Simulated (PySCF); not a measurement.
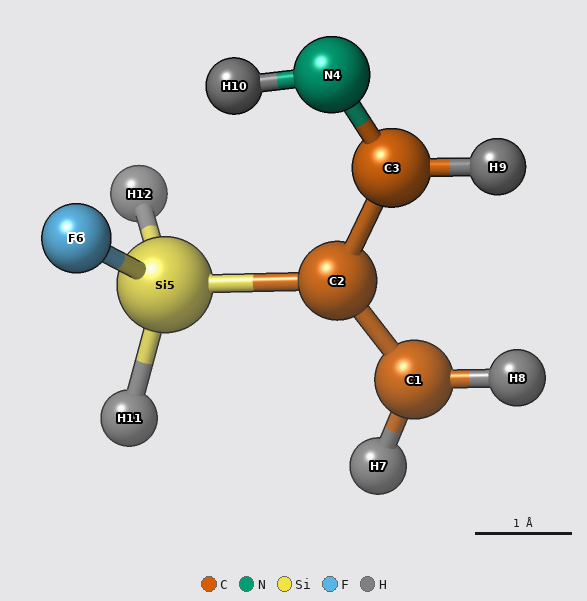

**Figure 1.** The structure as given in the input (ball-and-stick view, seen at a tilt; atoms are numbered from 1 in the order of the input). Bond lengths as drawn: C–C 1.34 to 1.48 Å, C–H 1.09 to 1.11 Å, C–N 1.27 Å, C–Si 1.87 Å, F–Si 1.63 Å, H–N 1.03 Å and H–Si 1.49 Å.

## C3H6FNSi: one change and its effect

System: C3H6FNSi.
Method of run 1: TDDFT LDA/def2-SVPD, vertical, gas phase, core orbitals frozen in the response (PySCF 2.14.0).

The geometry comes from this level: PBE0-D3(BJ)/def2-SVP. Text and figures count atoms from 1; the logs count them from 0 in places.

### Input file, run 1
```
{"job": {"kind": "uv", "xc": "LDA", "basis": "def2-SVPD", "ip": true}, "charge": 0, "multiplicity": 1}
C     -0.003638     1.649889    -1.100255
C     -0.319216     0.570487    -0.362818
C     -1.714675     0.081846    -0.340293
N     -2.222876    -0.799406     0.420306
Si     1.037136    -0.343002     0.547837
F      0.520943    -0.682058     2.059647
H      1.010225     2.061403    -1.131112
H     -0.760186     2.170507    -1.700314
H     -2.385202     0.562172    -1.077306
H     -1.533055    -1.160715     1.089312
H      2.245498     0.520876     0.629264
H      1.348173    -1.649819    -0.094966
```

The first line tells a small driver script what to run in PySCF; the rest is the geometry in Å.

Launched with:
```bash
OMP_NUM_THREADS=1 python <driver script> task.json out
```

Hardware: 1 CPU thread, shared host.

### Output (run 1)
```
coarse grid: 10752 points
cycle   1  E = -558.2632773387  dE =  4.084e-01  |g| = 6.187e-01  |ddm| = 5.524e+00
cycle   2  E = -557.9836893361  dE =  2.796e-01  |g| = 1.340e+00  |ddm| = 5.542e+00
cycle   3  E = -558.3314426399  dE = -3.478e-01  |g| = 2.525e-01  |ddm| = 4.266e+00
cycle   4  E = -558.3462510112  dE = -1.481e-02  |g| = 1.005e-01  |ddm| = 5.104e-01
cycle   5  E = -558.3485341867  dE = -2.283e-03  |g| = 5.074e-02  |ddm| = 3.149e-01
cycle   6  E = -558.3490708436  dE = -5.367e-04  |g| = 6.288e-03  |ddm| = 1.122e-01
cycle   7  E = -558.3490804042  dE = -9.561e-06  |g| = 3.429e-03  |ddm| = 1.865e-02
cycle   8  E = -558.3490831516  dE = -2.747e-06  |g| = 1.210e-03  |ddm| = 6.083e-03
final grid: 100384 points
cycle   9  E = -558.4277697041  dE = -2.715e-05  |g| = 4.972e-03  |ddm| = 1.085e-01
cycle  10  E = -558.4277414754  dE =  2.823e-05  |g| = 1.182e-02  |ddm| = 3.272e-02
cycle  11  E = -558.4277748405  dE = -3.337e-05  |g| = 1.682e-03  |ddm| = 2.501e-02
cycle  12  E = -558.4277755806  dE = -7.402e-07  |g| = 3.212e-04  |ddm| = 2.872e-03
cycle  13  E = -558.4277755800  dE =  6.074e-10  |g| = 3.420e-04  |ddm| = 9.951e-04
cycle  14  E = -558.4277756131  dE = -3.306e-08  |g| = 3.109e-05  |ddm| = 8.222e-04
cycle  15  E = -558.4277756133  dE = -2.236e-10  |g| = 1.224e-05  |ddm| = 7.682e-05
converged SCF energy = -558.4277756133

Static polarisability (au): isotropic 74.214, principal 52.527 78.119 91.996

Singlet excitations
state   eV       nm        f      main configurations
  1   3.5069    353.5   0.00150   H->L 0.99
  2   4.9104    252.5   0.00306   H->L+1 0.97
  3   5.3082    233.6   0.00765   H-2->L 0.86
  4   5.4511    227.4   0.01956   H-3->L 0.75, H-1->L 0.10, H-2->L 0.10
  5   5.8236    212.9   0.16748   H-1->L 0.52, H-1->L+1 0.26, H-3->L 0.08
  6   5.9223    209.4   0.01105   H->L+2 0.97
  7   6.0893    203.6   0.05608   H->L+3 0.56, H-1->L+1 0.32
  8   6.1327    202.2   0.09111   H->L+3 0.43, H-1->L+1 0.32, H-1->L 0.14
  9   6.6078    187.6   0.02094   H->L+4 0.99
 10   6.7901    182.6   0.00901   H-1->L+2 0.48, H-4->L 0.36, H-2->L+1 0.12

Triplet excitations (Tamm-Dancoff, eV): 3.0881 3.7445 4.6945 5.0443
Vertical ionisation energy (delta-SCF) = 9.7413 eV
Vertical electron affinity (delta-SCF) = 0.2630 eV
```

For run 2 the input was changed thus:
```diff
-"xc": "LDA"
+"xc": "HF"
```

How does run 2 compare with run 1?

The total energies belong to different methods, so their difference says nothing on which is more stable or more accurate. The HOMO goes from −6.36 to −10.48 eV. The LUMO goes from −3.09 to 1.95 eV. The dipole moment goes from 3.57 to 4.10 D. The lowest excitation goes from 3.51 to 5.56 eV. The strongest computed line goes from 5.82 to 6.52 eV (the strongest in each run, whichever transition that is). The method changes from LDA to HF. Exact exchange removes part of the self-interaction error of semilocal functionals, which pushes filled and empty levels apart. The SCF takes 11 iterations against 15.

### Output (run 2)
```
final grid: 100384 points
cycle   1  E = -559.5328084385  dE =  7.210e-01  |g| = 6.395e-01  |ddm| = 5.376e+00
cycle   2  E = -559.6245099549  dE = -9.170e-02  |g| = 3.796e-01  |ddm| = 1.519e+00
cycle   3  E = -559.6526011736  dE = -2.809e-02  |g| = 7.794e-02  |ddm| = 9.885e-01
cycle   4  E = -559.6548960165  dE = -2.295e-03  |g| = 2.207e-02  |ddm| = 2.420e-01
cycle   5  E = -559.6550694439  dE = -1.734e-04  |g| = 7.199e-03  |ddm| = 1.204e-01
cycle   6  E = -559.6550997590  dE = -3.032e-05  |g| = 3.924e-03  |ddm| = 2.647e-02
cycle   7  E = -559.6551099008  dE = -1.014e-05  |g| = 1.237e-03  |ddm| = 2.628e-02
cycle   8  E = -559.6551113522  dE = -1.451e-06  |g| = 3.833e-04  |ddm| = 9.457e-03
cycle   9  E = -559.6551114622  dE = -1.100e-07  |g| = 8.772e-05  |ddm| = 2.498e-03
cycle  10  E = -559.6551114692  dE = -7.029e-09  |g| = 3.441e-05  |ddm| = 5.760e-04
cycle  11  E = -559.6551114699  dE = -6.648e-10  |g| = 1.182e-05  |ddm| = 2.184e-04
converged SCF energy = -559.6551114699

Static polarisability (au): isotropic 67.242, principal 47.946 66.002 87.778

Singlet excitations
state   eV       nm        f      main configurations
  1   5.5570    223.1   0.00491   H-1->L 0.52, H-1->L+2 0.11, H-1->L+6 0.11
  2   6.5228    190.1   0.60685   H->L 0.85
  3   7.4923    165.5   0.00288   H-3->L 0.51, H-2->L 0.14, H-1->L 0.10
  4   7.9524    155.9   0.11420   H->L+2 0.43, H->L+6 0.09
  5   8.2403    150.5   0.02275   H->L+1 0.68, H->L+3 0.09
  6   8.7405    141.9   0.02492   H->L+2 0.21, H->L+6 0.17, H-2->L 0.13
  7   8.9594    138.4   0.00611   H-1->L+2 0.15, H-1->L 0.14
  8   9.2808    133.6   0.00688   H->L+4 0.46, H->L+3 0.11, H->L+5 0.11
  9   9.3581    132.5   0.00876   H->L+5 0.20, H-1->L+6 0.13, H-1->L+2 0.09
 10   9.4105    131.8   0.00043   H->L+6 0.14, H-2->L 0.14, H-3->L+2 0.08

Triplet excitations (Tamm-Dancoff, eV): 3.0013 4.5218 4.6741 6.8391
Vertical ionisation energy (delta-SCF) = 8.7261 eV
```

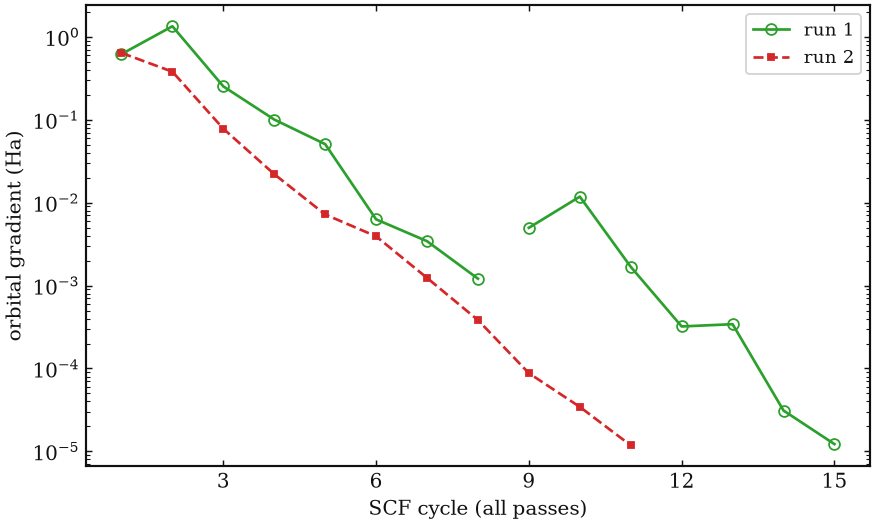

**Figure 2.** Convergence of the two runs: orbital gradient against the SCF cycle. A break in a curve parts two SCF passes (coarse and final grid). Run 1 takes 15 cycles in all, and run 2 takes 11.

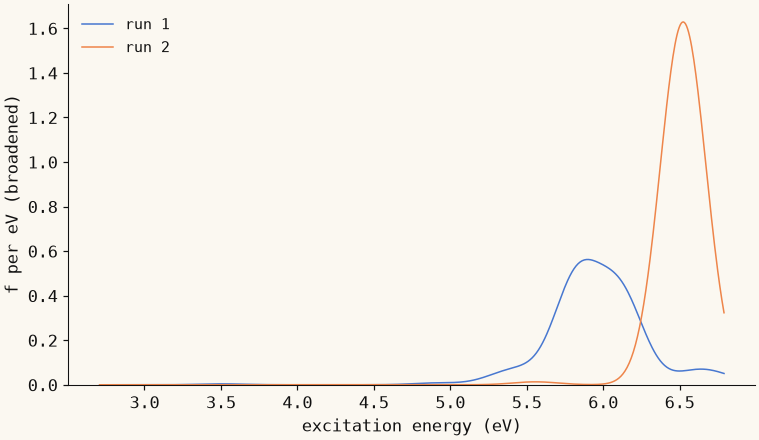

**Figure 3.** Absorption of the two runs from their computed states, each broadened by a Gaussian of 0.35 eV full width; the range ends where the shorter list of states ends.

### The two runs side by side

| quantity | run 1 | run 2 |
| --- | --- | --- |
| outcome | converged | converged |
| total energy (hartree) | −558.427776 | −559.655111 |
| HOMO (eV) | −6.36 | −10.48 |
| LUMO (eV) | −3.09 | 1.95 |
| dipole moment (D) | 3.57 | 4.10 |
| lowest excitation (eV) | 3.51 | 5.56 |
| SCF iterations | 15 | 11 |
| strongest computed line (eV) | 5.82 | 6.52 |
| basis functions | 175 | 175 |
| wall time (shared host) | 85 s | 35 s |

Hardware for the timed runs behind this: one thread of Arm Neoverse V1. The machines were shared with other jobs.
